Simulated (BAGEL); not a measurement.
# CH8BN (SMILES [BH3-][NH2+]C): levels of theory compared

Aim: a comparison of 4 runs (B3LYP/6-31G*, B3LYP/cc-pVDZ, PBE0/cc-pVDZ, RI-MP2/cc-pVDZ) of CH8BN. 

The calculation is run with BAGEL 1.2.2.

## Step 1: The molecule

CH8BN: 11 atoms, total charge 0, spin state singlet. SMILES: `[BH3-][NH2+]C`. Geometry: relaxed at PBE0-D4/def2-TZVP.

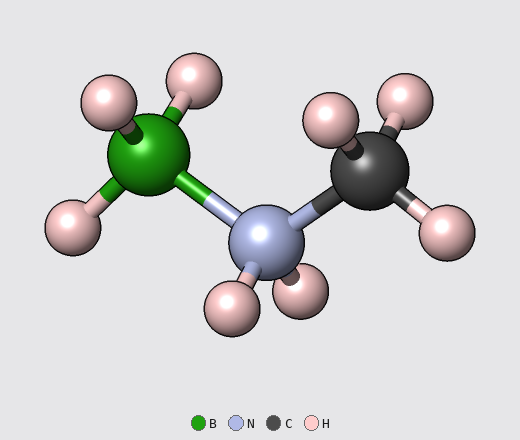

The structure, seen from a chosen angle (boron green, nitrogen light blue, carbon dark grey, hydrogen pink).

## Step 2: The energy at B3LYP/6-31G(d) (density fitting with qzvpp-jkfit, spherical functions) (run 1)

calc.json

```json
{ "bagel": [

{
  "title": "molecule",
  "basis": "6-31gs.json",
  "df_basis": "qzvpp-jkfit",
  "angstrom": true,
  "geometry": [
    { "atom": "B", "xyz": [   -0.828400,    1.032000,   -0.205100 ] },
    { "atom": "N", "xyz": [   -0.349500,   -0.497500,    0.070800 ] },
    { "atom": "C", "xyz": [    1.107800,   -0.661100,    0.155200 ] },
    { "atom": "H", "xyz": [   -2.040900,    0.991000,   -0.245400 ] },
    { "atom": "H", "xyz": [   -0.325100,    1.341700,   -1.265700 ] },
    { "atom": "H", "xyz": [   -0.402900,    1.677500,    0.731200 ] },
    { "atom": "H", "xyz": [   -0.783500,   -0.815200,    0.932300 ] },
    { "atom": "H", "xyz": [   -0.721000,   -1.084700,   -0.669900 ] },
    { "atom": "H", "xyz": [    1.475700,   -0.024100,    0.957600 ] },
    { "atom": "H", "xyz": [    1.543500,   -0.317100,   -0.781300 ] },
    { "atom": "H", "xyz": [    1.389800,   -1.699400,    0.341100 ] }
  ]
},
{
  "title": "ks",
  "xc_func": "b3lyp"
},
{
  "title": "print",
  "file": "orbitals.molden",
  "orbitals": true
}

]}
```

The basis set 6-31G* is read from a file made from the Basis Set Exchange's data (not shown).

Started as:

```
$ BAGEL_NUM_THREADS=1 BAGEL calc.json > calc.out
```

Log:

```text
* using 1 threads per process

  ===============================================================
  ===============================================================

  *** Geometry ***

  { "atom" : "B", "xyz" : [     -1.565449,      1.950197,     -0.387583 ] },
  { "atom" : "N", "xyz" : [     -0.660459,     -0.940139,      0.133793 ] },
  { "atom" : "C", "xyz" : [      2.093439,     -1.249298,      0.293285 ] },
  { "atom" : "H", "xyz" : [     -3.856742,      1.872719,     -0.463739 ] },
  { "atom" : "H", "xyz" : [     -0.614350,      2.535446,     -2.391826 ] },
  { "atom" : "H", "xyz" : [     -0.761371,      3.170016,      1.381768 ] },
  { "atom" : "H", "xyz" : [     -1.480600,     -1.540505,      1.761792 ] },
  { "atom" : "H", "xyz" : [     -1.362493,     -2.049786,     -1.265928 ] },
  { "atom" : "H", "xyz" : [      2.788669,     -0.045542,      1.809602 ] },
  { "atom" : "H", "xyz" : [      2.916792,     -0.599232,     -1.476443 ] },
  { "atom" : "H", "xyz" : [      2.626341,     -3.211401,      0.644586 ] },

  Number of auxiliary basis functions:      371

  Since a DF basis is specified, we compute 2- and 3-index integrals:
    o Being stored without compression. Storage requirement is 0.010 GB

  Number of basis functions:       58
  Number of electrons      :       26

    * METHOD: MOLECULE                             0.12

  *** Kohn-Sham DFT ***

    * Removing 20839 points whose weight is below 1.00e-10
    * Grid points: 143127

  === Nuclear Repulsion ===
    82.5263500521

       - DIIS with orbital gradients will be used.

  === KS iteration (b3lyp / 6-31gs.json) ===
      0        -95.88415076          0.20629044           0.30
      1        -84.97374753          0.14703692           0.32
      2        -96.60015743          0.18935253           0.36
      3       -110.35752099          0.12587965           0.32
      4       -116.25507383          0.11165969           0.32
      5       -121.50332879          0.06902613           0.35
      6       -115.43391300          0.12401620           0.30
      7       -120.68649088          0.08892363           0.29
      8       -122.44916923          0.01702520           0.30
      9       -122.51508302          0.00481885           0.30
     10       -122.52008623          0.00137443           0.29
     11       -122.52046412          0.00060175           0.28
     12       -122.52056166          0.00004802           0.29
     13       -122.52056235          0.00000760           0.30
     14       -122.52056237          0.00000126           0.29
     15       -122.52056237          0.00000039           0.28
     16       -122.52056237          0.00000019           0.28
     17       -122.52056237          0.00000003           0.29
     18       -122.52056237          0.00000001           0.28
     19       -122.52056237          0.00000000           0.29
    * SCF iteration converged.

    * Permanent dipole moment:
           (   -0.710307,     2.016460,    -0.366731) a.u.

    * METHOD: KS                                   6.69

    * METHOD: PRINT                                0.01

  ===============================================================
```

Run time: 7.2 s. Hardware: 1 thread of Intel Xeon Platinum 8488C (Sapphire Rapids), shared host; peak memory 0.37 GiB.

## Step 3: A single-point energy at B3LYP/cc-pVDZ (density fitting with qzvpp-jkfit) (run 2)

job.json

```json
{ "bagel": [

{
  "title": "molecule",
  "basis": "cc-pvdz.json",
  "df_basis": "qzvpp-jkfit",
  "angstrom": true,
  "geometry": [
    { "atom": "B", "xyz": [      -0.828400,       1.032000,      -0.205100 ] },
    { "atom": "N", "xyz": [      -0.349500,      -0.497500,       0.070800 ] },
    { "atom": "C", "xyz": [       1.107800,      -0.661100,       0.155200 ] },
    { "atom": "H", "xyz": [      -2.040900,       0.991000,      -0.245400 ] },
    { "atom": "H", "xyz": [      -0.325100,       1.341700,      -1.265700 ] },
    { "atom": "H", "xyz": [      -0.402900,       1.677500,       0.731200 ] },
    { "atom": "H", "xyz": [      -0.783500,      -0.815200,       0.932300 ] },
    { "atom": "H", "xyz": [      -0.721000,      -1.084700,      -0.669900 ] },
    { "atom": "H", "xyz": [       1.475700,      -0.024100,       0.957600 ] },
    { "atom": "H", "xyz": [       1.543500,      -0.317100,      -0.781300 ] },
    { "atom": "H", "xyz": [       1.389800,      -1.699400,       0.341100 ] }
  ]
},

{
  "title": "ks",
  "xc_func": "b3lyp"
},

{
  "title": "print",
  "file": "orbitals.molden",
  "orbitals": true
}

]}
```

The basis set cc-pVDZ is read from a file made from the Basis Set Exchange's data (not shown).

Started as:

```
$ BAGEL_NUM_THREADS=1 BAGEL job.json > job.out
```

Log:

```text
* using 1 threads per process

  ===============================================================
  ===============================================================

  *** Geometry ***

  { "atom" : "B", "xyz" : [     -1.565449,      1.950197,     -0.387583 ] },
  { "atom" : "N", "xyz" : [     -0.660459,     -0.940139,      0.133793 ] },
  { "atom" : "C", "xyz" : [      2.093439,     -1.249298,      0.293285 ] },
  { "atom" : "H", "xyz" : [     -3.856742,      1.872719,     -0.463739 ] },
  { "atom" : "H", "xyz" : [     -0.614350,      2.535446,     -2.391826 ] },
  { "atom" : "H", "xyz" : [     -0.761371,      3.170016,      1.381768 ] },
  { "atom" : "H", "xyz" : [     -1.480600,     -1.540505,      1.761792 ] },
  { "atom" : "H", "xyz" : [     -1.362493,     -2.049786,     -1.265928 ] },
  { "atom" : "H", "xyz" : [      2.788669,     -0.045542,      1.809602 ] },
  { "atom" : "H", "xyz" : [      2.916792,     -0.599232,     -1.476443 ] },
  { "atom" : "H", "xyz" : [      2.626341,     -3.211401,      0.644586 ] },

  Number of auxiliary basis functions:      371

  Since a DF basis is specified, we compute 2- and 3-index integrals:
    o Being stored without compression. Storage requirement is 0.020 GB

  Number of basis functions:       82
  Number of electrons      :       26

    * METHOD: MOLECULE                             0.14

  *** Kohn-Sham DFT ***

    * Removing 20839 points whose weight is below 1.00e-10
    * Grid points: 143127

  === Nuclear Repulsion ===
    82.5263500521

       - DIIS with orbital gradients will be used.

  === KS iteration (b3lyp / cc-pvdz.json) ===
      0        -93.43316132          0.13719546           0.39
      1        -78.69459822          0.12509419           0.45
      2        -94.85344718          0.13638765           0.38
      3       -113.06131571          0.07903283           0.38
      4       -121.49449264          0.04577934           0.41
      5       -122.36349098          0.01930573           0.38
      6       -122.35575185          0.01950930           0.38
      7       -122.50609021          0.00731908           0.39
      8       -122.52562108          0.00166718           0.40
      9       -122.52652079          0.00018586           0.38
     10       -122.52653525          0.00003214           0.38
     11       -122.52653565          0.00001455           0.38
     12       -122.52653575          0.00000224           0.39
     13       -122.52653575          0.00000071           0.39
     14       -122.52653575          0.00000028           0.39
     15       -122.52653575          0.00000003           0.38
     16       -122.52653575          0.00000001           0.39
    * SCF iteration converged.

    * Permanent dipole moment:
           (   -0.711737,     1.989891,    -0.362315) a.u.

    * METHOD: KS                                   7.58

    * METHOD: PRINT                                0.01

  ===============================================================
```

Wall time 8.1 s (1 thread of Intel Xeon Platinum 8488C (Sapphire Rapids), shared host); peak memory 0.5 GiB.

Run 3 isn't shown in full; the table further down has it.

## Step 4: A single-point energy at RI-MP2/cc-pVDZ (density fitting with qzvpp-jkfit) (run 4)

mp2.json

```json
{ "bagel": [

{
  "title": "molecule",
  "basis": "cc-pvdz.json",
  "df_basis": "qzvpp-jkfit",
  "angstrom": true,
  "geometry": [
    { "atom": "B", "xyz": [      -0.828400,       1.032000,      -0.205100 ] },
    { "atom": "N", "xyz": [      -0.349500,      -0.497500,       0.070800 ] },
    { "atom": "C", "xyz": [       1.107800,      -0.661100,       0.155200 ] },
    { "atom": "H", "xyz": [      -2.040900,       0.991000,      -0.245400 ] },
    { "atom": "H", "xyz": [      -0.325100,       1.341700,      -1.265700 ] },
    { "atom": "H", "xyz": [      -0.402900,       1.677500,       0.731200 ] },
    { "atom": "H", "xyz": [      -0.783500,      -0.815200,       0.932300 ] },
    { "atom": "H", "xyz": [      -0.721000,      -1.084700,      -0.669900 ] },
    { "atom": "H", "xyz": [       1.475700,      -0.024100,       0.957600 ] },
    { "atom": "H", "xyz": [       1.543500,      -0.317100,      -0.781300 ] },
    { "atom": "H", "xyz": [       1.389800,      -1.699400,       0.341100 ] }
  ]
},

{
  "title": "hf"
},

{
  "title": "mp2",
  "ncore": 3
}

]}
```

The basis set cc-pVDZ is read from a file made from the Basis Set Exchange's data (not shown).

Started as:

```
$ BAGEL_NUM_THREADS=1 BAGEL mp2.json > mp2.out
```

Log:

```text
* using 1 threads per process

  ===============================================================
  ===============================================================

  *** Geometry ***

  { "atom" : "B", "xyz" : [     -1.565449,      1.950197,     -0.387583 ] },
  { "atom" : "N", "xyz" : [     -0.660459,     -0.940139,      0.133793 ] },
  { "atom" : "C", "xyz" : [      2.093439,     -1.249298,      0.293285 ] },
  { "atom" : "H", "xyz" : [     -3.856742,      1.872719,     -0.463739 ] },
  { "atom" : "H", "xyz" : [     -0.614350,      2.535446,     -2.391826 ] },
  { "atom" : "H", "xyz" : [     -0.761371,      3.170016,      1.381768 ] },
  { "atom" : "H", "xyz" : [     -1.480600,     -1.540505,      1.761792 ] },
  { "atom" : "H", "xyz" : [     -1.362493,     -2.049786,     -1.265928 ] },
  { "atom" : "H", "xyz" : [      2.788669,     -0.045542,      1.809602 ] },
  { "atom" : "H", "xyz" : [      2.916792,     -0.599232,     -1.476443 ] },
  { "atom" : "H", "xyz" : [      2.626341,     -3.211401,      0.644586 ] },

  Number of auxiliary basis functions:      371

  Since a DF basis is specified, we compute 2- and 3-index integrals:
    o Being stored without compression. Storage requirement is 0.020 GB

  Number of basis functions:       82
  Number of electrons      :       26

    * METHOD: MOLECULE                             0.14

  *** RHF ***

  === Nuclear Repulsion ===
    82.5263500521

      * DIIS with orbital gradients will be used.

  === RHF iteration (cc-pvdz.json) ===
      0       -121.49546008          0.01679544           0.03
      1       -121.62884165          0.00785033           0.03
      2       -121.65231599          0.00178297           0.03
      3       -121.65409579          0.00038841           0.03
      4       -121.65417762          0.00008263           0.03
      5       -121.65418200          0.00001673           0.03
      6       -121.65418229          0.00000680           0.03
      7       -121.65418233          0.00000134           0.03
      8       -121.65418233          0.00000034           0.03
      9       -121.65418233          0.00000011           0.04
     10       -121.65418233          0.00000002           0.04
     11       -121.65418233          0.00000001           0.04
    * SCF iteration converged.

    * Permanent dipole moment:
           (   -0.753384,     2.043257,    -0.372908) a.u.

    * METHOD: HF                                   0.49

  *** RHF ***

  === Nuclear Repulsion ===
    82.5263500521

      * DIIS with orbital gradients will be used.

  === RHF iteration (cc-pvdz.json) ===
      0       -121.65418233          0.00000000           0.04
    * SCF iteration converged.

    * Permanent dipole moment:
           (   -0.753384,     2.043257,    -0.372908) a.u.

  === DF-MP2 calculation ===

    * freezing 3 orbitals
    * 3-index integral transformation done
    * assembly done

      MP2 correlation energy:   -0.4390578363      0.03

      MP2 total energy:       -122.0932401645

    * METHOD: MP2                                  0.12

  ===============================================================
```

It took 1 s on 1 thread of Intel Xeon Platinum 8488C (Sapphire Rapids), shared host; peak memory 0.086 GiB.

## Step 5: The series

```tsv
run	level	frozen core orbitals	energy (Eh)	dipole moment (D)	HOMO energy (eV)	LUMO energy (eV)	wall time
1	B3LYP/6-31G* (density fitting with qzvpp-jkfit, spherical functions)	–	-122.520562	5.51	-7.20	1.09	7.2 s
2	B3LYP/cc-pVDZ (density fitting with qzvpp-jkfit)	–	-122.526536	5.45	-7.35	0.49	8.1 s
3	PBE0/cc-pVDZ (density fitting with qzvpp-jkfit)	–	-122.362891	5.48	-7.57	0.87	8.4 s
4	RI-MP2/cc-pVDZ (density fitting with qzvpp-jkfit)	3	-122.093240	–	–	–	1 s
```

## Step 6: Results

| quantity | value |
| --- | --- |
| run 4: total energy | -122.09324 Eh |
| run 4: correlation energy (3 core orbitals frozen) | -439.1 mEh |

Over runs 1, 2, 3 the dipole moment (its size) runs from 5.45 D (B3LYP/cc-pVDZ) to 5.51 D (B3LYP/6-31G*). Over runs 1, 2, 3 the HOMO–LUMO gap runs from 7.84 eV (B3LYP/cc-pVDZ) to 8.44 eV (PBE0/cc-pVDZ). Totals of different functionals can't be ranked against each other. All runs together took 25 s, the longest 8.4 s.
